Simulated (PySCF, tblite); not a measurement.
# C5H13B2N: geometry, infrared bands and NMR shifts

Aim: predict the infrared bands and NMR shifts of C5H13B2N (`BC1=CC[N+](C)(C)[BH2-]1`).

Computed with tblite 0.8.0 and PySCF 2.14.0, with density-fitted response routines of our own, on a single molecule in the gas phase. Atoms are numbered from 0 throughout.

### 1 The starting structure

21 atoms, charge 0, multiplicity 1; geometry from: force field or distance geometry start.

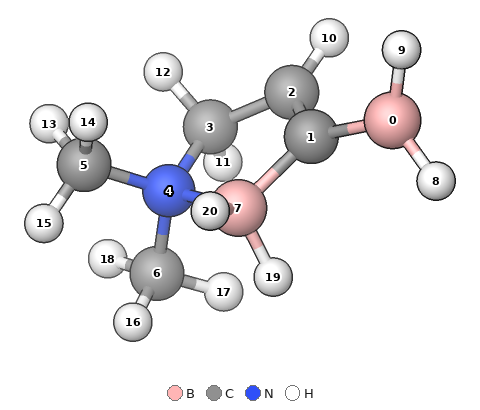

The starting geometry (boron pink, carbon grey, nitrogen blue, hydrogen white), atoms numbered.

### 2 Relaxing the molecule with GFN2-xTB

What the job is given:

```
{"job": {"kind": "relax", "xc": "GFN2-xTB", "basis": "xTB"}, "charge": 0, "multiplicity": 1}
B      3.185500     0.044700     0.269900
C      1.638300     0.233100     0.035900
C      1.042900     1.278100    -0.483200
C     -0.422700     1.087400    -0.540200
N     -0.792500    -0.110200     0.170400
C     -1.575800     0.104700     1.354700
C     -1.563200    -0.971300    -0.735500
B      0.533200    -0.795800     0.409800
H      3.702000    -0.957800    -0.075700
H      3.756300     0.839900     0.918800
H      1.528900     2.175800    -0.845900
H     -0.812900     0.958100    -1.579500
H     -0.930900     1.947400    -0.060300
H     -2.239700     0.989900     1.196500
H     -0.970500     0.344000     2.258000
H     -2.226400    -0.754600     1.513000
H     -1.703400    -1.924800    -0.176100
H     -0.933900    -1.114800    -1.650500
H     -2.510500    -0.435700    -0.925500
H      0.631100    -1.674500    -0.403200
H      0.655200    -1.246700     1.502600
```

Started as:

```console
> OMP_NUM_THREADS=1 python probes_run.py task.json out
```

This one command runs all jobs of the session in turn.

**Question.** This job is followed by: GFN2-xTB harmonic vibrations, gas phase; GIAO PBE0/pcSseg-1 NMR shielding, non-relativistic, gas phase. Predict these results of the whole session: strongest single infrared mode (GFN2-xTB); zero-point energy (GFN2-xTB); 13C shifts against TMS (PBE0/pcSseg-1, means over atoms taken as alike); 1H shifts against TMS (PBE0/pcSseg-1, means over atoms taken as alike); 11B shifts against BF3·OEt2 (PBE0/pcSseg-1); 15N shifts against NH3 (PBE0/pcSseg-1).

**Answer**, as computed:

| quantity | value |
| --- | --- |
| strongest single infrared mode (GFN2-xTB) | 2458 cm⁻¹, 210 km/mol |
| zero-point energy (GFN2-xTB) | 109.7 kcal/mol |
| 13C shifts against TMS (PBE0/pcSseg-1, means over atoms taken as alike) | 195.0, 112.5, 73.4, 50.4 ppm |
| 1H shifts against TMS (PBE0/pcSseg-1, means over atoms taken as alike) | 8.01, 4.96, 3.53, 2.76, 2.71 ppm |
| 11B shifts against BF3·OEt2 (PBE0/pcSseg-1) | 79.2, -7.2 ppm |
| 15N shifts against NH3 (PBE0/pcSseg-1) | 66.8 ppm |

In words: Relaxing lowered the energy by 0.974 eV in 120 steps; the close pair that moved most is N4–B7, from 1.512 to 1.652 Å. No mode is imaginary among the 57: a minimum at this level. The strongest single mode, at 2458 cm⁻¹, moves mainly H19. GFN2-xTB is a fitted tight-binding method: band positions and strengths are rough. Its intensities can rank the bands wrongly.

Wall times with 21 atoms in the input: PBE0/pcSseg-1 NMR shielding in PySCF, 95 s, on one thread of Intel Xeon at 2.5 GHz. The times give a sense of scale. The hosts were shared with other jobs, which can slow a run.
